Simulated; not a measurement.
A series of calculations on C2H7F3Si

Part 1: Relaxation

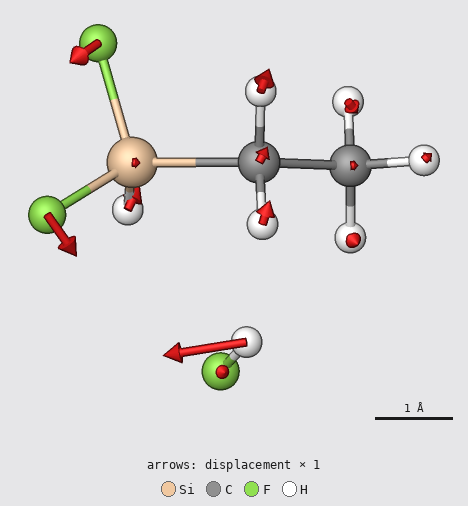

A relaxation of C2H7F3Si. The starting structure is drawn; red arrows show the displacements, at their true length. The two geometries are superimposed by the best rigid fit.

A ball-and-stick model, seen face on.

The run was meant to prepare an end point of a later path (reaction) calculation, from a guessed geometry; whether the relaxed structure still is that end point isn't judged here.

Computed with RKS PBE-D4/def2-SVP.

Input file:
```yaml
crystal:
  periodic: [false, false, false]
  atoms:
    - { symbol: Si, position_ang: [-0.304775, 0.502223, 1.367581] }
    - { symbol: C, position_ang: [0.395636, 0.568968, -0.369908] }
    - { symbol: C, position_ang: [-0.49436, -0.105191, -1.427088] }
    - { symbol: F, position_ang: [-1.143919, 1.888494, 1.598927] }
    - { symbol: F, position_ang: [0.919488, 0.517656, 2.448597] }
    - { symbol: H, position_ang: [-1.237574, -0.616582, 1.675483] }
    - { symbol: H, position_ang: [1.295221, -1.562806, 0.157008] }
    - { symbol: F, position_ang: [0.799039, -2.166795, 0.637514] }
    - { symbol: H, position_ang: [1.436706, 0.168914, -0.385532] }
    - { symbol: H, position_ang: [0.526323, 1.649848, -0.600099] }
    - { symbol: H, position_ang: [-1.513539, 0.331395, -1.433687] }
    - { symbol: H, position_ang: [-0.081877, 0.01294, -2.449363] }
    - { symbol: H, position_ang: [-0.59637, -1.188963, -1.219433] }
basis:
  gaussian: { orbitals: def2-SVP }
hamiltonian:
  xc: pbe
  dispersion: d4
relax:
  f_tol: 0.03
  max_steps: 50
output:
  orbitals: {}
```

Command:
```bash
dft run input.yaml --threads 4 --pin off --max-ram 5120MiB --backend cpu --events-out ev --progress --plain --runs-dir out
```

Question: Describe the change and its energy.

Answer: Over 15 accepted moves (17 points after the start) the energy falls by 23.1 kJ/mol. The largest force component goes from 0.71 to 0.023 eV/Å. The line search rejected the trial steps at points 4, 7 of the run, counted from 0. The atom that moves furthest after the best rigid fit is H7 (1.13 Å). Largest moves by element: H 1.13 Å, F 0.71 Å, C 0.24 Å, Si 0.11 Å. Some distances before and after: Si1–F5 1.633 → 1.667 Å, H7–F8 0.918 → 0.947 Å, Si1–C2 1.875 → 1.870 Å, C2–H9 1.115 → 1.111 Å. Among the angles between lasting bonds that change: C2–Si1–F4 107.0° → 110.5°, Si1–C2–H9 110.4° → 107.0°, F4–Si1–F5 106.4° → 103.5°. Among other motions, groups turn about Si1–C2 by about 30°. Cost: 45 s on 4 threads of Arm Neoverse N1, with other jobs on the host, peak memory 0.17 GiB.

Part 2: Relaxation

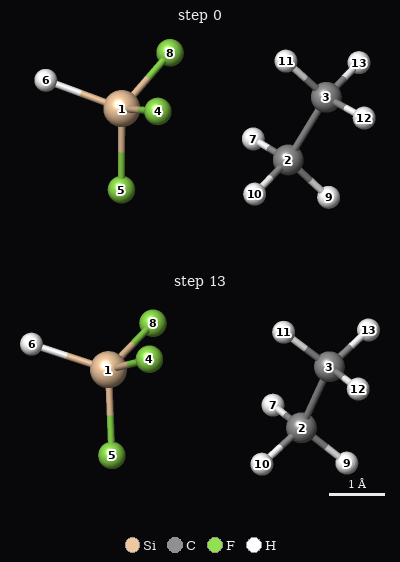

The structure of C₂H₇F₃Si before (top) and after (bottom) a relaxation, at one scale.

A ball-and-stick model, seen at a tilt.

The run was meant to prepare an end point of a later path (reaction) calculation, from a guessed geometry; whether the relaxed structure still is that end point isn't judged here.

These are results of an electronic-structure code, RKS PBE-D4/def2-SVP, not measurements. (no spin polarisation; force threshold 0.03 eV/Å; at most 50 steps)

Describe what moved and what it gained.

After 10 accepted moves (13 points after the start) the energy has fallen by 3.07 kcal/mol. Largest force component: 0.86 eV/Å at the start, 0.014 eV/Å at the end. The line search rejected the trial steps at points 2, 11, 12 of the run, counted from 0. The forces were under the threshold at step 5 (counted from 0), but the run went on from there. The atom that moves furthest after the best rigid fit is H7 (0.43 Å). Largest moves by element: H 0.43 Å, F 0.37 Å, C 0.28 Å, Si 0.27 Å. Near-neighbour distances that change, for instance: Si1–F8 1.648 → 1.616 Å, C2–H7 1.089 → 1.109 Å. Cost: 32 s on 4 threads of Arm Neoverse N1, on a shared host, peak memory 0.17 GiB.

Part 3: Path

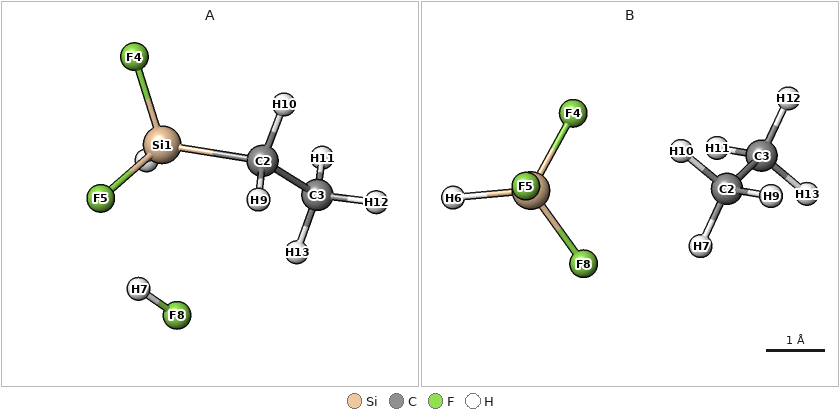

The two relaxed end points of a path for C2H7F3Si. Style: ball-and-stick. Shown at a tilt.

Level of theory: RKS PBE-D4/def2-SVP.

Run with 5 movable images; climbing image; force threshold 0.05 eV/Å; iteration limit 60.

Start:
```xyz
13

Si   -0.2781    0.4727    1.2630
C     0.2664    0.7215   -0.5086
C    -0.5263   -0.1125   -1.5279
F    -0.5778    1.9112    1.9760
F     0.9851   -0.1487    2.1563
H    -1.4630   -0.4020    1.5023
H     1.2763   -1.6024    1.2644
F     0.9661   -2.1235    0.5377
H     1.3472    0.4686   -0.5539
H     0.1893    1.8096   -0.7235
H    -1.6121    0.1126   -1.4962
H    -0.1782    0.0863   -2.5614
H    -0.3949   -1.1934   -1.3282
```

End:
```xyz
13

Si   -0.6599   -0.0572    2.2631
C     1.0593    0.1187   -1.0119
C    -0.2572   -0.0545   -1.7677
F    -1.6288    0.7618    1.2613
F     0.7264    0.7589    2.4038
H    -1.3042   -0.2291    3.5837
H     1.2817   -0.7639   -0.3784
F    -0.3428   -1.4942    1.5954
H     1.9175    0.2556   -1.7015
H     1.0357    1.0031   -0.3422
H    -1.1097   -0.1769   -1.0705
H    -0.4822    0.8239   -2.4073
H    -0.2357   -0.9460   -2.4279
```

Predict the minimum-energy path and its barrier.

The highest point, image 3, lies 27.6 kcal/mol above the start and 55.8 kcal/mol above the end; the end is at −28.2 kcal/mol relative to the start. Breaking: H7–F8 (0.95 → 1.23 at the top → 2.66 Å), Si1–C2 (1.87 → 2.10 at the top → 3.70 Å). Forming: C2–H7 (3.09 → 1.33 at the top → 1.11 Å), Si1–F8 (2.97 → 1.90 at the top → 1.62 Å). The band converged in 24 iterations. The largest component of the band force went from 47 to 0.041 eV/Å. The climbing image converged on the top of the path. Its vibrational analysis gives one imaginary mode (774i cm⁻¹), as a transition state must have.

Energies of the converged images:

| image | path (Å) | E (kcal/mol) |
| --- | --- | --- |
| 0 | 0.00 | 0.0 |
| 1 | 1.85 | 0.9 |
| 2 | 3.70 | 1.9 |
| 3 | 5.55 | 27.6 |
| 4 | 7.06 | -13.7 |
| 5 | 8.56 | -27.7 |
| 6 | 10.07 | -28.2 |

The geometry at the top of the path:

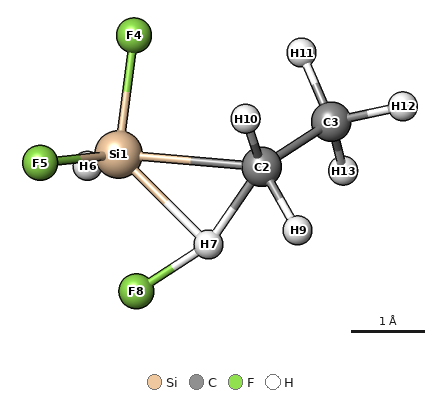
